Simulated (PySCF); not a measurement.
# Run report: C4H5BN2O2, NMR shielding calculation

C4H5BN2O2, SMILES OB(O)c1ncccn1, computed with GIAO PBE0/pcSseg-1 NMR shielding, non-relativistic, gas phase (PySCF 2.14.0).

The geometry comes from this level: GFN2-xTB, MD frame at 625 fs, 400 K. It belongs to a series of runs on one base structure; here: MD frame at 625 fs, 400 K. Figures and captions count atoms from 1; the log counts them from 0 in places.

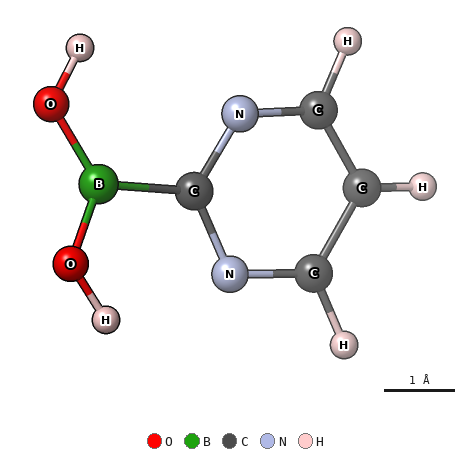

*The input geometry (ball-and-stick view, seen at a tilt).*

Bond lengths as drawn: B–C 1.68 Å, B–O 1.36 to 1.39 Å, C–C 1.35 to 1.47 Å, C–H 1.04 to 1.15 Å, C–N 1.30 to 1.35 Å and H–O 0.99 Å.

**Input**
```
{"job": {"kind": "nmr", "xc": "PBE0", "basis": "pcSseg-1", "pop": false}, "charge": 0, "multiplicity": 1}
O      2.673100    -1.216400    -0.917300
B      2.060900    -0.087100    -0.396700
O      2.585000     1.143200    -0.622600
C      0.636900    -0.318600     0.468900
N      0.275300    -1.560200     0.802700
C     -0.958100    -1.690300     1.206700
C     -1.855800    -0.544400     1.433900
C     -1.362300     0.626100     0.965700
N     -0.178700     0.686700     0.325400
H      2.266000    -2.072700    -0.623200
H      2.027800     1.914400    -0.335800
H     -1.264300    -2.759400     1.505600
H     -2.766700    -0.612000     1.925800
H     -1.937700     1.563200     1.056600
```

The first line tells a small driver script what to run in PySCF; the rest is the geometry in Å.

Hardware: 1 CPU thread, shared host.

Launch command:
```bash
OMP_NUM_THREADS=1 python <driver script> task.json out
```

**The program's output**
```
coarse grid: 12832 points
cycle   1  E = -439.5573722691  dE =  1.572e+00  |g| = 8.984e-01  |ddm| = 3.519e+00
cycle   2  E = -439.3795835121  dE =  1.778e-01  |g| = 1.344e+00  |ddm| = 1.531e+00
cycle   3  E = -439.7079730447  dE = -3.284e-01  |g| = 8.352e-02  |ddm| = 9.658e-01
cycle   4  E = -439.7090825881  dE = -1.110e-03  |g| = 4.867e-02  |ddm| = 1.122e-01
cycle   5  E = -439.7095617242  dE = -4.791e-04  |g| = 1.927e-02  |ddm| = 5.074e-02
cycle   6  E = -439.7096436100  dE = -8.189e-05  |g| = 5.104e-03  |ddm| = 1.822e-02
cycle   7  E = -439.7096489897  dE = -5.380e-06  |g| = 1.604e-03  |ddm| = 4.797e-03
final grid: 127304 points
cycle   8  E = -439.7763439145  dE = -3.518e-05  |g| = 9.101e-03  |ddm| = 2.811e-02
cycle   9  E = -439.7763254196  dE =  1.849e-05  |g| = 1.350e-02  |ddm| = 1.573e-02
cycle  10  E = -439.7763598565  dE = -3.444e-05  |g| = 1.444e-03  |ddm| = 9.580e-03
cycle  11  E = -439.7763603238  dE = -4.673e-07  |g| = 4.496e-04  |ddm| = 1.486e-03
cycle  12  E = -439.7763603672  dE = -4.340e-08  |g| = 1.511e-04  |ddm| = 4.727e-04
cycle  13  E = -439.7763603722  dE = -4.974e-09  |g| = 3.785e-05  |ddm| = 1.396e-04
cycle  14  E = -439.7763603724  dE = -2.590e-10  |g| = 1.895e-05  |ddm| = 4.624e-05
```

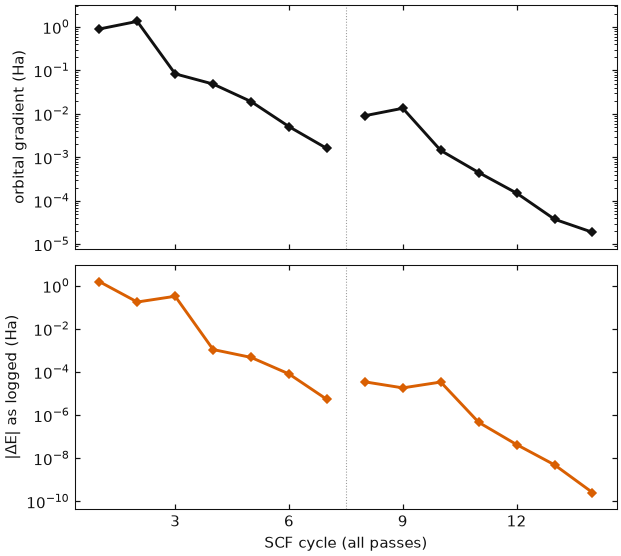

*Convergence of the self-consistent field: orbital gradient and size of the energy change against the SCF cycle. The dotted line marks the change from a coarse to the final integration grid.*

The first 7 cycles use a coarse grid, the final grid takes over at cycle 8, and the field converges after 14 cycles in all.

```
converged SCF energy = -439.7763603724

GIAO shielding tensors (ppm)
atom      isotropic    diamagn.    paramagn.     s11        s22        s33       span
  0 O      200.342     385.754    -185.412     65.332    243.779    291.914    226.582
  1 B       74.837     194.450    -119.613     50.651     83.104     90.757     40.106
  2 O      212.995     386.347    -173.352     91.326    248.810    298.848    207.522
  3 C        9.186     260.296    -251.110    -64.732    -42.974    135.264    199.996
  4 N      -61.233     334.765    -395.998   -306.788   -172.794    295.885    602.673
  5 C       15.588     250.605    -235.017    -96.091      0.711    142.145    238.237
  6 C       57.145     261.545    -204.400    -64.694     60.603    175.527    240.221
  7 C       25.529     251.381    -225.852    -94.606     23.016    148.176    242.782
  8 N      -67.347     333.346    -400.693   -334.909   -168.485    301.353    636.262
  9 H       24.693      30.655      -5.962     17.451     23.511     33.116     15.665
 10 H       24.842      31.136      -6.294     17.748     23.069     33.709     15.960
 11 H       21.841      27.353      -5.512     17.544     22.565     25.415      7.871
 12 H       24.713      32.717      -8.004     22.159     23.830     28.149      5.990
 13 H       22.497      30.538      -8.041     18.688     22.217     26.587      7.899
```

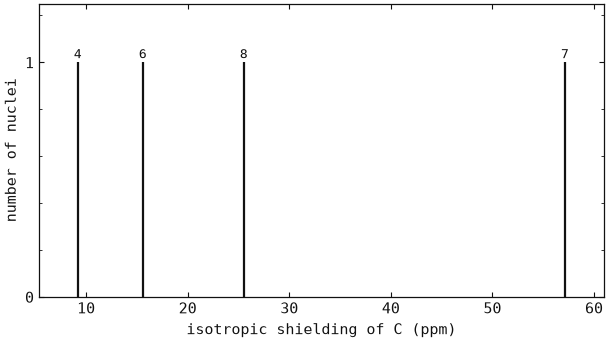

*Isotropic shieldings of the carbon nuclei in this fixed geometry, labelled by atom number; shielding grows to the right, so chemical shift grows to the left.*

The least shielded is C4 (9.2 ppm), the most shielded C7 (57.1 ppm).

**Key numbers**

- outcome: converged
- total energy: −439.776360 hartree
- HOMO: −7.63 eV
- LUMO: −1.69 eV
- dipole moment: 5.05 D
- isotropic shielding, O: 200.3 to 213.0 ppm
- isotropic shielding, B: 74.8 ppm
- isotropic shielding, C: 9.2 to 57.1 ppm
- isotropic shielding, N: −67.3 to −61.2 ppm
- isotropic shielding, H: 21.8 to 24.8 ppm
- wall time: 52 s
- peak memory: 0.82 GiB

Hardware: one thread of AMD EPYC. The machine was shared with other jobs.
